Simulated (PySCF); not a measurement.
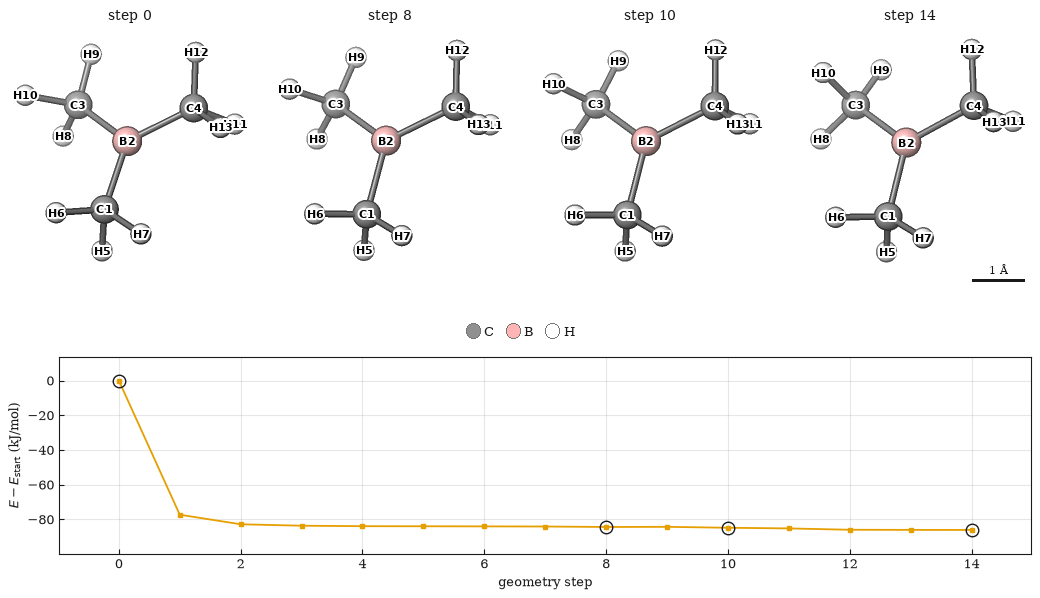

Frames of a relaxation of C₃H₉B, marked on the history of the run. Style: ball-and-stick. Shown at a tilt.

The start comes from GFN2-xTB. Its atoms were then displaced at random by about 0.03 Å.

Theory: PBE0-D3(BJ)/def2-SVP geometry optimisation, gas phase in PySCF. 

Question: What happens along the run?

Answer: The atom that moves furthest after the best rigid fit is H10 (0.58 Å). Largest moves by element: H 0.58 Å, C 0.16 Å, B 0.03 Å. Among the contacts that change: C4–H13 1.259 → 1.101 Å, B2–C4 1.482 → 1.573 Å, C1–B2 1.503 → 1.575 Å, C3–H8 1.158 → 1.100 Å. Among the angles between lasting bonds that change: H11–C4–H13 96.5° → 106.2°, B2–C4–H11 114.6° → 105.3°, B2–C1–H6 118.9° → 110.0°. Among other motions, groups turn about B2–C3 by about 35°. The energy falls by 86.1 kJ/mol in 14 geometry steps. From step 0 to 8: H9 moves most (0.20 Å), energy −84.3 kJ/mol. From step 8 to 10: H10 moves most (0.13 Å), energy −0.45 kJ/mol. From step 10 to 14: H10 moves most (0.29 Å), energy −1.26 kJ/mol.

| step | E − E(0), kJ/mol |
| --- | --- |
| 0 | 0.00 |
| 1 | -77.27 |
| 2 | -82.79 |
| 3 | -83.61 |
| 4 | -83.89 |
| 5 | -83.94 |
| 6 | -84.01 |
| 7 | -84.08 |
| 8 | -84.34 |
| 9 | -84.27 |
| 10 | -84.79 |
| 11 | -85.17 |
| 12 | -85.95 |
| 13 | -86.02 |
| 14 | -86.05 |

The PBE0-D3(BJ)/def2-SVP geometry optimisation behind this (13 atoms in its input) needed 35 s (wall time) on one thread of Arm Neoverse V2, with a peak memory of 0.4 GiB. The host was shared with other jobs, which can slow a run.
